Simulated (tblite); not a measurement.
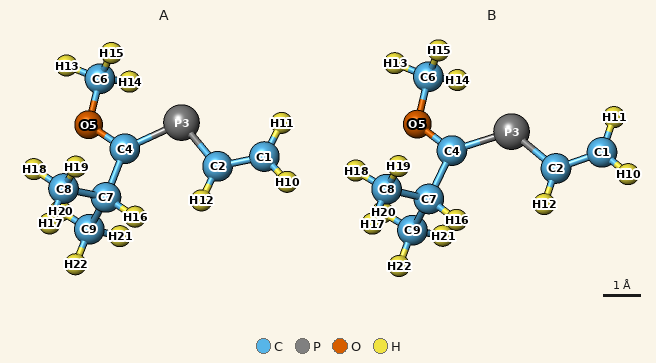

Two geometries of C7H13OP, drawn at one scale. One is the start of a relaxation, the other its converged end. Style: ball-and-stick. Shown at a tilt.

Computed with GFN2-xTB geometry optimisation, gas phase in tblite 0.8.0. 

**Which one is relaxed?**

Structure A is the relaxed one. After 58 geometry steps the energy has fallen by 0.518 eV. The atom that moves furthest after the best rigid fit is H12 (0.45 Å). By element the largest moves are H 0.45 Å, C 0.31 Å, P 0.29 Å, O 0.02 Å. Near-neighbour distances that change, for instance: O5–C6 1.445 → 1.400 Å, C4–C7 1.535 → 1.509 Å, P3–C4 1.725 → 1.704 Å, C2–H12 1.097 → 1.081 Å. Among the angles between lasting bonds that change: C2–P3–C4 122.7° → 104.9°, P3–C4–O5 124.8° → 119.6°, P3–C4–C7 126.4° → 130.4°. The run took 0.42 s on 1 thread of Arm Neoverse V2 (shared host).
